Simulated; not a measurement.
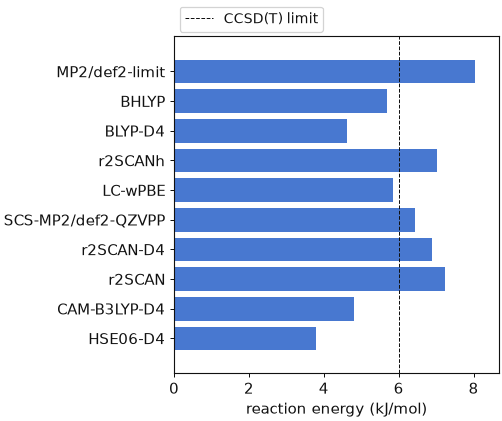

Electronic reaction energy of C₂H₅FSi (CC[Si]F) [singlet] + AlBH₄ ([BH2][AlH2]) → C₂H₈AlB (CC[BH][AlH2]) + SiHF (F[SiH]) [singlet] (SMILES in brackets) at several levels (functionals in def2-TZVPP unless a basis is named), isolated molecules at PBE0-D4 triple-zeta geometries, minima by their frequencies, no zero-point or thermal terms. The line is frozen-core CCSD(T) at the basis limit (MP2 extrapolated from triple and quadruple zeta, plus CCSD(T) less MP2 in a smaller set). No dispersion term is added to BHLYP, r2SCANh, LC-wPBE and r2SCAN. The distance of SCS-MP2/def2-QZVPP to the limit includes basis error.

> What do zero-point energy and temperature add?

Zero-point change −2.0 kJ/mol; at 298.15 K and 1 bar the CCSD(T) limit plus thermal terms gives an enthalpy of reaction of 4.0 and a free energy of 2.5 kJ/mol (harmonic PBE0-D4 modes, ideal gas).

> Give the values.

```csv
level,kJ/mol,less CCSD(T) limit
MP2/def2-limit,8.0,2.0
BHLYP,5.7,−0.3
BLYP-D4,4.6,−1.4
r2SCANh,7.0,1.0
LC-wPBE,5.8,−0.2
SCS-MP2/def2-QZVPP,6.4,0.4
r2SCAN-D4,6.9,0.9
r2SCAN,7.2,1.2
CAM-B3LYP-D4,4.8,−1.2
HSE06-D4,3.8,−2.2
CCSD(T) limit,6.0,0.0
```

Known limits of this run: one conformer of each flexible molecule.
